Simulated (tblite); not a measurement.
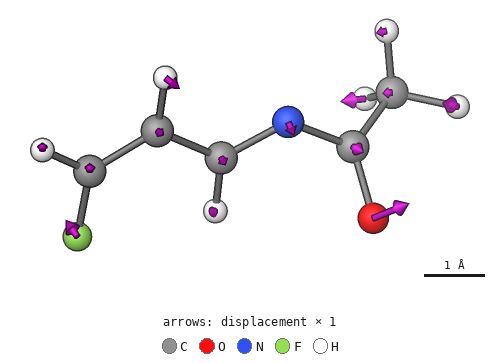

This is a relaxation of C$_{5}$H$_{6}$FNO. The starting structure is drawn; purple arrows show the displacements, at their true length. The two geometries are superimposed by the best rigid fit.

Style: ball-and-stick. Shown at a tilt.

Method: tblite 0.8.0, GFN2-xTB geometry optimisation, gas phase. 

**Which element moves most?**

Oxygen: up to 0.78 Å, against 0.48 Å for hydrogen.

**Describe the change and its energy.**

The atom that moves furthest after the best rigid fit is the O atom (0.78 Å). By element the largest moves are O 0.78 Å, H 0.48 Å, F 0.39 Å, C 0.28 Å, N 0.26 Å. Some distances before and after: C–N 1.432 → 1.360 Å, C–O 1.262 → 1.207 Å, C–H 1.130 → 1.086 Å, C–C 1.484 → 1.516 Å. Bond angles that change, for instance: C–N–C 123.4° → 134.5°, C–C–N 122.5° → 112.1°, O–C–N 114.9° → 123.4°. Among other motions, groups turn about C–C by about 30°, C–N by about 25°. After 83 geometry steps the energy has fallen by 50.5 kJ/mol. The run took 0.43 s on 1 thread of Arm Neoverse V1 (shared host).
